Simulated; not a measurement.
# Simulated STM of Al(111)-c(4x2)-Si, fcc site, part 2 of 3

What would an STM show on Al(111)-c(4x2)-Si, fcc site at several biases?

Plane-wave DFT, PBE-D3(BJ), built-in PAW (the session's first sound run).

So far, work function, upper face (eV): step 2 (relaxation) 4.77.

## (3) Images and spectra

This step: plane-wave DFT, PBE-D3(BJ), built-in PAW; Tersoff-Hamann images.

In the Tersoff-Hamann model the current follows the density of the states between the Fermi level and the bias, at the tip's place. That density is a faint tail, so the mesh is dense, empty bands are added and converged tightly, and narrow windows give the spectrum.

input.yaml reads:

```yaml
crystal:
  lattice:
    - [5.7275649276, 0.0, 0.0]
    - [0.0, 4.9602167291, 0.0]
    - [0.0, 0.0, 25.7071254804]
  atoms:
    - { symbol: Al, position: [0.0, 0.0, 0.3306476256] }
    - { symbol: Al, position: [0.25, 0.5, 0.3306476256] }
    - { symbol: Al, position: [0.5, 0.0, 0.3306476256] }
    - { symbol: Al, position: [0.75, 0.5, 0.3306476256] }
    - { symbol: Al, position: [0.0, 0.66666667, 0.4216056205] }
    - { symbol: Al, position: [0.25, 0.16666667, 0.4216056205] }
    - { symbol: Al, position: [0.5, 0.66666667, 0.4216056205] }
    - { symbol: Al, position: [0.75, 0.16666667, 0.4216056205] }
    - { symbol: Al, position: [0.0020827055, 0.3333050532, 0.5086631924] }
    - { symbol: Al, position: [0.25, 0.8323818038, 0.509560023] }
    - { symbol: Al, position: [0.4979172945, 0.3333050532, 0.5086631924] }
    - { symbol: Al, position: [0.75, 0.831678583, 0.5073873522] }
    - { symbol: Al, position: [-0.0119182968, -0.008632162, 0.5980192186] }
    - { symbol: Al, position: [0.25, 0.511086913, 0.5997854705] }
    - { symbol: Al, position: [0.5119182968, -0.008632162, 0.5980192186] }
    - { symbol: Al, position: [0.75, 0.4978618354, 0.5954753523] }
    - { symbol: Si, position: [0.25, 0.1545427135, 0.6670460463] }
kpoints:
  mp_grid: { grid: [10, 12, 1] }
hamiltonian:
  xc: pbe
  dispersion: d3bj
scf:
  occupations: { method: fermi_dirac, width: 0.05 }
  convergence: { dr2_threshold: 1.0e-09 }
  n_extra_bands: 33
efield:
  axis: 3
  dipole_correction: true
  ramp_position: 0.97
  ramp_width: 0.06
output:
  band_densities:
    - { e_range: [-0.3, 0] }
    - { e_range: [-1.0, 0] }
    - { e_range: [-2.0, 0] }
    - { e_range: [0, 0.3] }
    - { e_range: [0, 1.0] }
    - { e_range: [0, 2.0] }
    - { e_range: [-2.0, -1.8] }
    - { e_range: [-1.8, -1.6] }
    - { e_range: [-1.6, -1.4] }
    - { e_range: [-1.4, -1.2] }
    - { e_range: [-1.2, -1.0] }
    - { e_range: [-1.0, -0.8] }
    - { e_range: [-0.8, -0.6] }
    - { e_range: [-0.6, -0.4] }
    - { e_range: [-0.4, -0.2] }
    - { e_range: [-0.2, 0.0] }
    - { e_range: [0.0, 0.2] }
    - { e_range: [0.2, 0.4] }
    - { e_range: [0.4, 0.6] }
    - { e_range: [0.6, 0.8] }
    - { e_range: [0.8, 1.0] }
    - { e_range: [1.0, 1.2] }
    - { e_range: [1.2, 1.4] }
    - { e_range: [1.4, 1.6] }
    - { e_range: [1.6, 1.8] }
    - { e_range: [1.8, 2.0] }
  band_residual_tolerance: 0.0001
  dos: { projected: true, e_range: [-5, 4] }
  write_potential: true
  write_density: true
  volumetric_format: npy
```

On the command line:

```console
$ dft run input.yaml --threads 2 --pin off --max-ram 3072MiB --backend cpu --events-out ev --progress --plain --runs-dir out
```

Numbers of over 12 decimals in the logs are rounded to 6 here.

The program printed:

```text
[...]
Crystal: 17 atoms, lattice volume = 730.338 Å³
Basis set: ecut = 420 eV, 14347 PW (Γ)
Bands: 59, of which v1, the nominal top of the filled ones, is band 26 counted from 1 (25 counted from 0)
Symmetry: 2 space group operations
[...]
k-points: 42 of 120 (time reversal used)
[...]
SCF iter   1: F=—  HF=-9236.708856 eV  |F-HF|=—  |Δ(HF+E_count)|=         —  Δρ=1.63e-3  dr2=2.83e-1  ethr=1.77e-3  p=-0.118 e·Å  D=-2.92e-2 V/Å  ΔV_dip=0.75 eV  dr2_dipole=1.39e-1  V_vac-E_F(+/−)=4.70/3.95 eV  ⟨swp⟩=8.0  Hψ=13174  notcnv=0  defer=707
[...]
SCF iter   9: F=-9236.699110 eV  HF=-9236.699110 eV  |F-HF|=1.02e-10  |Δ(HF+E_count)|=   1.29e-9  Δρ=8.77e-8  dr2=1.27e-10  ethr=1.92e-12  p=-0.137 e·Å  D=-3.39e-2 V/Å  ΔV_dip=0.87 eV  dr2_dipole=6.08e-12  V_vac-E_F(+/−)=4.75/3.88 eV  ⟨swp⟩=5.2  Hψ=6432  notcnv=0
SCF 1 converged in 9 iterations: F = -9236.699110 eV  dr2 = 1.27e-10
[...]
SCF converged after 9 iterations
Free energy (F): -9236.699110 eV
[...]
Internal energy: -9236.633596 eV  (E = F + TS)
E sigma→0 (E₀):  -9236.666353 eV
Entropy (-TS):   -0.065514 eV (-3.854 meV/atom)
Fermi energy:    0.428608 eV
Dipole field:    D = -0.033891 V/Å  (p = -0.136788 e·Å, saw-weighted, corrected)
Work function:   Φ+ = 4.7501 eV   Φ− = 3.8788 eV
[...]
--- Band table (eV; the first three rows and the last of 42) ---
  k-point 0: bands = [... 22 lower, -0.4757, -0.3136, -0.2846, 0.0669, 0.2060, 0.4299, 0.5998, 0.6764, ... 29 higher]
  k-point 1: bands = [... 22 lower, -0.8521, -0.3207, -0.1702, 0.2955, 0.3105, 0.4711, 0.6657, 0.7130, ... 29 higher]
  k-point 2: bands = [... 22 lower, -1.0111, -0.7292, -0.2677, 0.1481, 0.2751, 0.5234, 0.7968, 0.8858, ... 29 higher]
  k-point 41: bands = [... 22 lower, 0.5135, 0.6712, 0.7312, 1.0400, 1.2353, 1.8160, 1.8651, 1.9130, ... 29 higher]
--- Band densities, each state counted as filled ---
  window                                       electrons  max residual (eV)  cut levels
  e_range: [-0.3, 0]                            1.883333             3.1e-6           0
  e_range: [-1, 0]                              6.683333             3.8e-6           0
  e_range: [-2, 0]                             13.966667             3.8e-6           0
  e_range: [0, 0.3]                             2.833333             4.4e-5           0
  e_range: [0, 1]                               8.200000             4.4e-5           0
  e_range: [0, 2]                              16.033333             4.4e-5           0
  e_range: [-2, -1.8]                           0.950000             2.4e-6           0
  e_range: [-1.8, -1.6]                         1.550000             3.1e-6           0
  e_range: [-1.6, -1.4]                         1.733333             3.0e-6           0
  e_range: [-1.4, -1.2]                         1.400000             2.8e-6           0
  e_range: [-1.2, -1]                           1.650000             2.6e-6           0
  e_range: [-1, -0.8]                           1.050000             3.0e-6           0
  e_range: [-0.8, -0.6]                         1.783333             3.8e-6           0
  e_range: [-0.6, -0.4]                         1.350000             3.1e-6           0
  e_range: [-0.4, -0.2]                         1.333333             3.0e-6           0
  e_range: [-0.2, 0]                            1.166667             3.1e-6           0
  e_range: [0, 0.2]                             1.933333             4.0e-5           0
  e_range: [0.2, 0.4]                           1.683333             4.4e-5           0
  e_range: [0.4, 0.6]                           1.350000             3.8e-5           0
  e_range: [0.6, 0.8]                           1.416667             3.8e-5           0
  e_range: [0.8, 1]                             1.816667             3.4e-5           0
  e_range: [1, 1.2]                             1.750000             3.3e-5           0
  e_range: [1.2, 1.4]                           1.700000             3.3e-5           0
  e_range: [1.4, 1.6]                           1.400000             3.4e-5           0
  e_range: [1.6, 1.8]                           1.333333             3.7e-5           0
  e_range: [1.8, 2]                             1.650000             3.7e-5           0
```

The job ended after 48 s (2 threads of AMD EPYC 9R45, shared host; peak memory 2.3 GiB).

In the SCF lines HF is the Harris–Foulkes energy and dr2 the Hartree energy of the density residual, in eV; the loop may stop once dr2 is under the threshold and the program's other checks hold. Hψ counts applications of the Hamiltonian.

Numbers from this step:

```yaml
energy_at_zero_smearing: -9236.6664 eV
work_function_upper_face: 4.750 eV
work_function_lower_face: 3.879 eV
dipole_along_the_normal: -0.1368 e·Å
decay_constant_at_minus_0p3_v: 1.205 Å⁻¹
decay_constant_at_minus_1_v: 1.257 Å⁻¹
decay_constant_at_minus_2_v: 1.304 Å⁻¹
decay_constant_at_plus_0p3_v: 1.165 Å⁻¹
decay_constant_at_plus_1_v: 1.140 Å⁻¹
decay_constant_at_plus_2_v: 1.069 Å⁻¹
step_between_the_vacuum_levels: 0.8712 eV
```

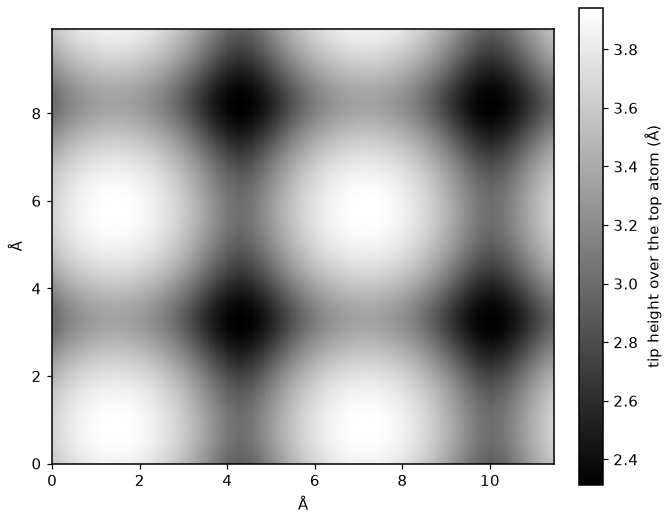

Tip height over the top atom over a1 and a2. Constant current at the density 1.565e-05 e/Å^3, sample bias +0.3 V. The cell is repeated, with its origin at the lower left corner.

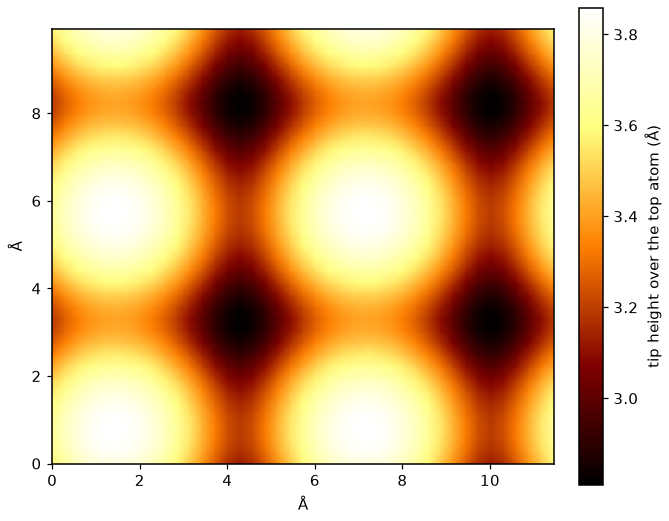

Tip height over the top atom over a1 and a2. Constant current at the density 5.795e-06 e/Å^3, sample bias -0.3 V. The cell is repeated, with its origin at the lower left corner.

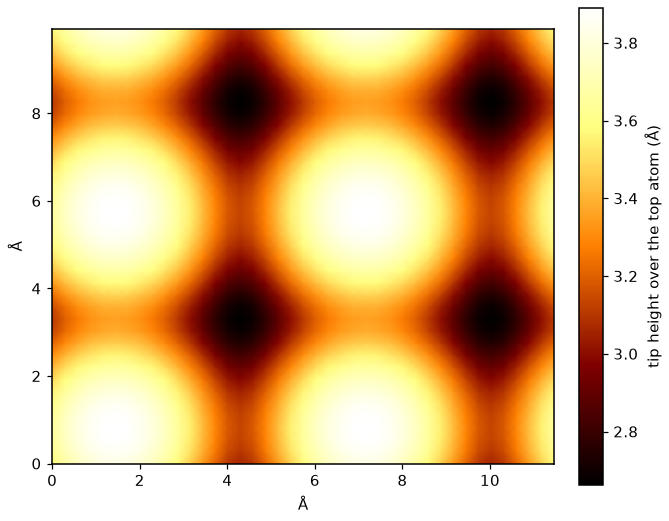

Tip height over the top atom over a1 and a2. Constant current at the density 1.868e-05 e/Å^3, sample bias -1 V. The cell is repeated, with its origin at the lower left corner.

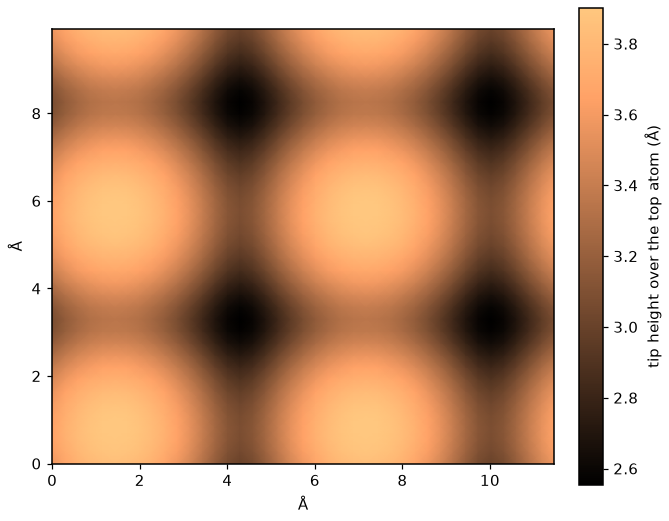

Tip height over the top atom over a1 and a2. Constant current at the density 4.105e-05 e/Å^3, sample bias -2 V. The cell is repeated, with its origin at the lower left corner.

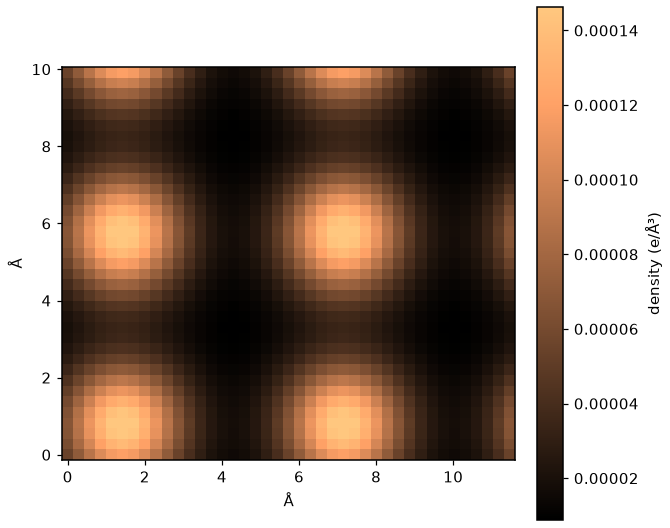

Density over a1 and a2. Constant height 3.5 Å over the top atom, sample bias +1 V. The cell is repeated, with its origin at the lower left corner.

The local density of states 4 A over the top atom by energy, zero at the Fermi level; values in e/(Å³ eV):

| energy (eV) | mean over the cell | over Si (atom 17) | over Al (atom 13) |
| --- | --- | --- | --- |
| -1.90 | 2.6e-6 | 7.9e-6 | 3.1e-6 |
| -1.70 | 4.7e-6 | 1.4e-5 | 5.6e-6 |
| -1.50 | 6.8e-6 | 2.1e-5 | 8.2e-6 |
| -1.30 | 8.8e-6 | 2.8e-5 | 1.1e-5 |
| -1.10 | 6.3e-6 | 1.7e-5 | 7.6e-6 |
| -0.90 | 4.1e-6 | 1.2e-5 | 4.8e-6 |
| -0.70 | 7.4e-6 | 2.3e-5 | 9.1e-6 |
| -0.50 | 4.3e-6 | 1.1e-5 | 5.3e-6 |
| -0.30 | 4.7e-6 | 1.0e-5 | 5.2e-6 |
| -0.10 | 6.2e-6 | 1.5e-5 | 7.6e-6 |
| 0.10 | 1.3e-5 | 3.7e-5 | 1.5e-5 |
| 0.30 | 1.6e-5 | 4.4e-5 | 1.9e-5 |
| 0.50 | 1.0e-5 | 3.1e-5 | 1.3e-5 |
| 0.70 | 1.2e-5 | 3.5e-5 | 1.4e-5 |
| 0.90 | 2.3e-5 | 6.4e-5 | 2.7e-5 |
| 1.10 | 1.6e-5 | 3.8e-5 | 1.9e-5 |
| 1.30 | 1.4e-5 | 3.0e-5 | 1.6e-5 |
| 1.50 | 1.2e-5 | 2.2e-5 | 1.4e-5 |
| 1.70 | 1.2e-5 | 1.7e-5 | 1.4e-5 |
| 1.90 | 2.5e-5 | 4.0e-5 | 2.8e-5 |

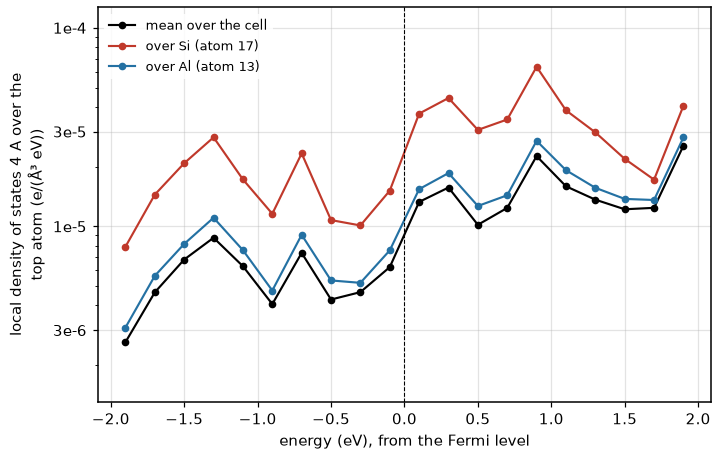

Local density of states 4 A over the top atom against energy.

States from 0 to 1 eV. Table of planar mean of the window's density by height over the top atom:

```
height over the top atom (Å)  planar mean of the window's density (e/Å³)
                        1.50                                     0.00360
                        1.75                                     0.00218
                        2.00                                     0.00129
                        2.25                                      7.5e-4
                        2.50                                      4.3e-4
                        2.75                                      2.5e-4
                        3.00                                      1.4e-4
                        3.25                                      8.2e-5
                        3.50                                      4.6e-5
                        3.75                                      2.6e-5
                        4.00                                      1.5e-5
                        4.25                                      8.4e-6
                        4.50                                      4.7e-6
                        4.75                                      2.7e-6
                        5.00                                      1.5e-6
                        5.25                                      8.5e-7
                        5.50                                      4.8e-7
                        5.75                                      2.8e-7
                        6.00                                      1.6e-7
                        6.25                                      9.1e-8
                        6.50                                      5.4e-8
                        6.75                                      3.2e-8
                        7.00                                      2.0e-8
```

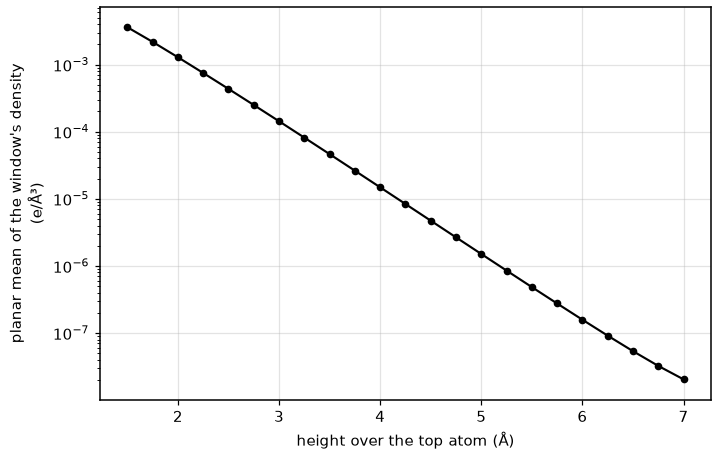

Planar mean of the window's density against height over the top atom.

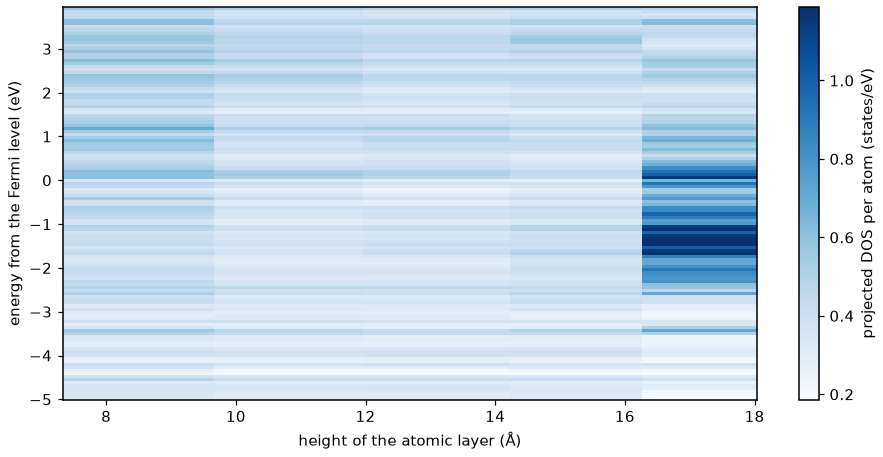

Projected DOS per atom over height of the atomic layer and energy from the Fermi level. Layers: Al4 Al4 Al4 Al4 Si from below.

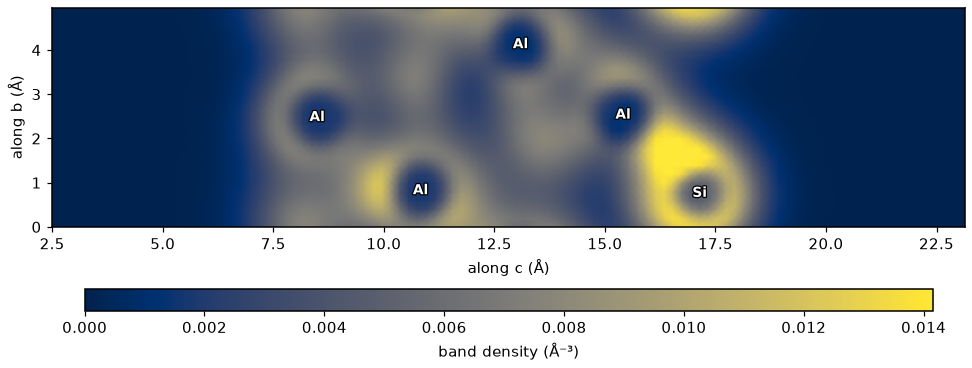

Band density in the cb plane at fractional x = 0.250, with atoms of Al and Si within 0.2 Å of it. The far vacuum is left out of the map.

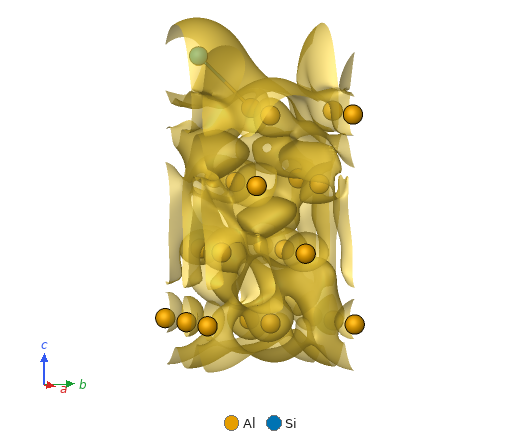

Surface of band density = 0.0056 Å⁻³, which holds about 70 % of the integral of its size. Bonds to atoms that aren't drawn are left out.

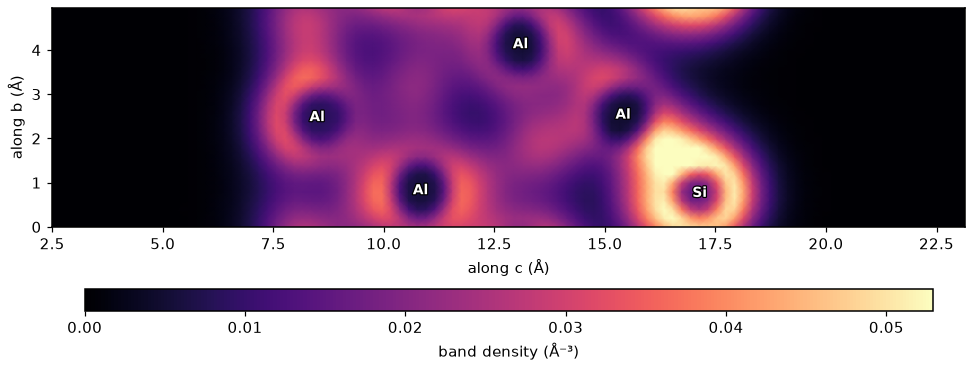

Band density in the cb plane at fractional x = 0.250, with atoms of Al and Si within 0.2 Å of it. The far vacuum is left out of the map.

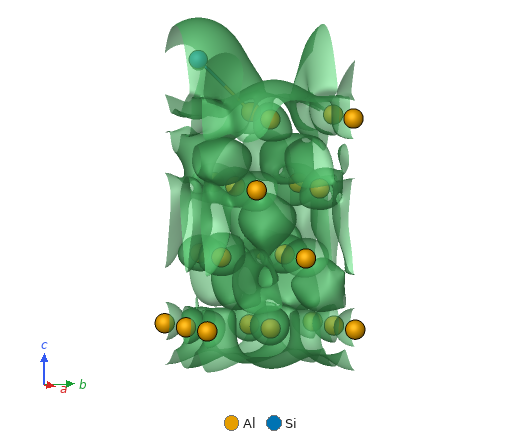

Surface of band density = 0.02 Å⁻³, which holds about 70 % of the integral of its size. Bonds to atoms that aren't drawn are left out.

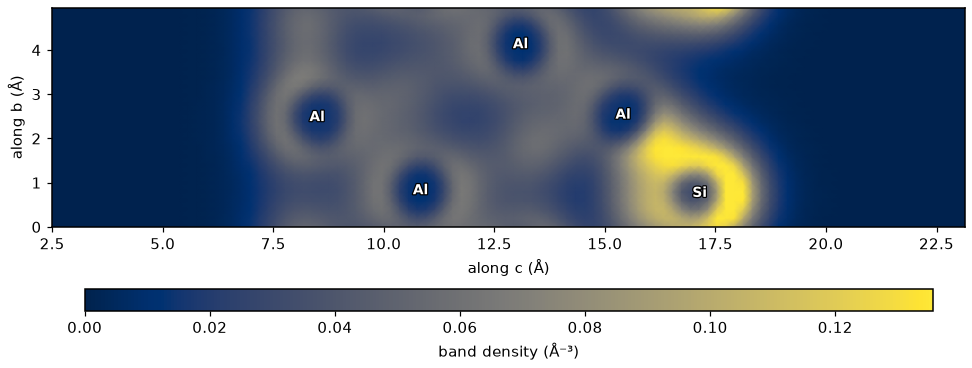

Band density in the cb plane at fractional x = 0.250, with atoms of Al and Si within 0.2 Å of it. The far vacuum is left out of the map.

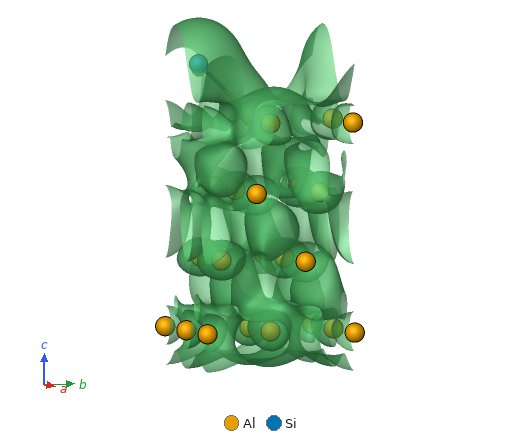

Surface of band density = 0.042 Å⁻³, which holds about 70 % of the integral of its size. Bonds to atoms that aren't drawn are left out.

By hand: a state at energy E under a flat barrier decays with κ = 0.512 √(barrier in eV) Å⁻¹. For the window at +0.3 V the mean barrier is 4.75 − (+0.15) = 4.60 eV, so κ = 1.10 Å⁻¹ for states at the zone centre; the fit gives 1.17 Å⁻¹. It is larger, as for states with momentum along the surface, which decay faster.

Over the biases and setpoints the corrugation runs from 1.1 to 1.6 Å.

(Continued in part 3 of 3.)

[Logs are printed without paths, hosts, clocks, repeated set-up lines and the standing remarks that a program may print on its own settings, such as how far it seeks lower states.]

[Hosts, paths, dates, database ids (printed as entryN), source tags and the programs' standing remarks are cut or masked in the printed files.]
